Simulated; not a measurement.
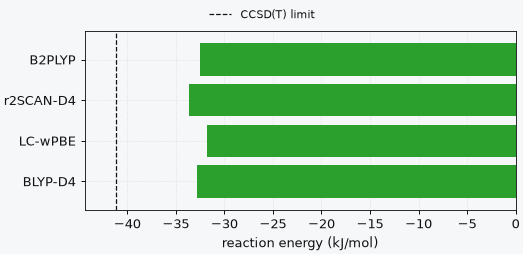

Electronic reaction energy of C₄H₁₀O (CCCCO) + H₂S (S) → C₄H₁₀S (CCCCS) + H₂O (O) (SMILES in brackets) at several levels (functionals in def2-TZVPP unless a basis is named), isolated molecules at PBE0-D4 triple-zeta geometries, minima by their frequencies, no zero-point or thermal terms. The line is frozen-core CCSD(T) at the basis limit (MP2 extrapolated from triple and quadruple zeta, plus CCSD(T) less MP2 in a smaller set). B2PLYP holds a correlation term that converges slowly with the basis, so part of the distance to the limit is basis error. No dispersion term is added to B2PLYP and LC-wPBE. The limit lies 6.3 kJ/mol from CCSD(T)/def2-TZVPP, so the line itself is uncertain by a part of that.

Q: What do zero-point energy and temperature add?

A: Zero-point change 2.5 kJ/mol; at 298.15 K and 1 bar the CCSD(T) limit plus thermal terms gives an enthalpy of reaction of −37.4 and a free energy of −36.7 kJ/mol (harmonic PBE0-D4 modes, ideal gas).

Q: Give the values.

A:
| level | kJ/mol | less CCSD(T) limit |
| --- | --- | --- |
| B2PLYP | −32.5 | 8.6 |
| r2SCAN-D4 | −33.6 | 7.5 |
| LC-wPBE | −31.8 | 9.4 |
| BLYP-D4 | −32.8 | 8.3 |
| CCSD(T) limit | −41.1 | 0.0 |

Known limits of this run: one conformer of each flexible molecule.
